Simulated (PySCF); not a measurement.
# C₃H₇GeNO₂: what the fields show

```
atom    x (Å)    y (Å)    z (Å)
   C  -1.9324   0.0630   1.0416
   C  -1.2665   0.4283  -0.2487
   O  -1.4625   1.4568  -0.8445
  Ge   0.1095  -0.8072  -1.0361
   N   1.7560   0.0610  -0.8193
   C   2.0745   0.4533   0.4326
   O   1.3638   0.2370   1.3952
   H  -2.6780   0.8221   1.3159
   H  -2.4015  -0.9310   0.9660
   H  -1.1457  -0.0035   1.8107
   H  -0.0653  -0.8890  -2.5613
   H   0.2045  -2.2059  -0.3989
   H   2.3830   0.2998  -1.5791
   H   3.0467   0.9931   0.5221
```

Geometry: PBE0-D3(BJ)/def2-SVP.

Level of theory: wB97X-D/def2-SVPD, SCF density, gas phase in PySCF 2.14.0.

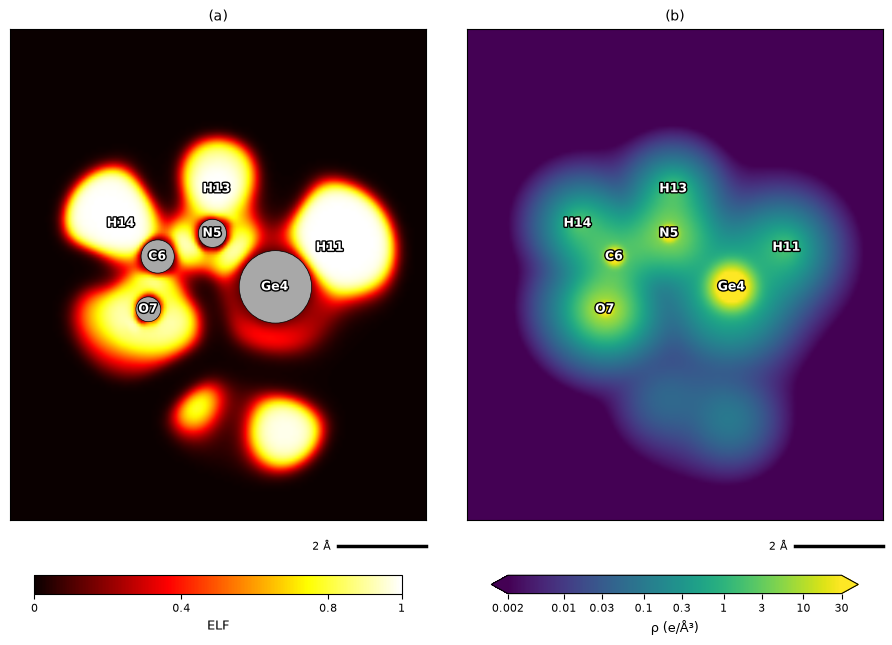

Figure 1. (a) electron localisation function; (b) electron density on the plane of atoms Ge4, N5 and H13. Grey discs cover the atomic cores in the ELF map.

### What does the map show?

The section cuts through Ge, N, C, O and H sites.
C–O (1.22 Å): ρ at the midpoint is about 3.3 e/Å³; the ELF peaks at about 0.85 between the atoms; a short, multiple covalent bond.
C–N (1.35 Å): ρ at the midpoint is about 2.4 e/Å³; the ELF peaks at about 0.90 between the atoms (a covalent bond).
Ge–N (1.87 Å): the density is about 0.89 e/Å³ at the midpoint; the ELF peaks at about 0.90 in the valence shell of N, 0.7 Å from its nucleus, and is about 0.50 at the midpoint.
N–H (1.01 Å): ρ at the midpoint is about 2.8 e/Å³; the ELF climbs to about 1 towards the hydrogen, as it does in any bond to H; a covalent bond by its length.
C–H (1.12 Å): the density is about 2 e/Å³ at the midpoint; the ELF climbs to about 1 towards the hydrogen: an ordinary covalent bond to hydrogen.
The ELF also peaks beside O7, away from the bonds: lone-pair regions.

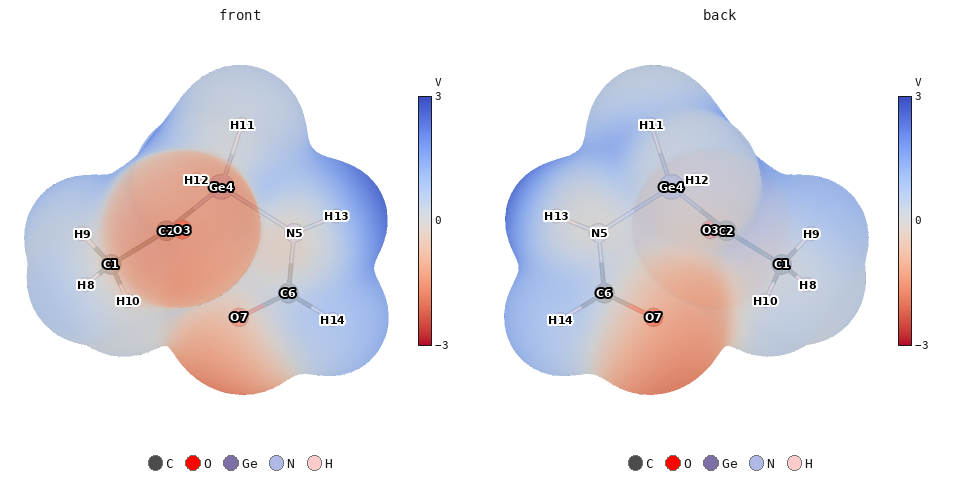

Figure 2. The electrostatic potential painted on the density surface at 0.002 e/bohr³, seen from the front and from behind; the colour scale runs from red (negative) to blue (positive).

### Describe the electrostatic potential map.

The most negative region (about −1.7 V) lies over O7, the most positive (about +2.3 V) over H13. O7 is a likely acceptor of a hydrogen bond.

### How polar is the molecule by this calculation?

Its dipole moment is 2.72 D.

Timing: the TDDFT wB97X-D/def2-SVPD run behind this (14 atoms in its input) took 2.6 min on one thread of Intel Xeon 6975P-C, with a peak memory of 0.97 GiB. The host was shared with other jobs, which can slow a run.
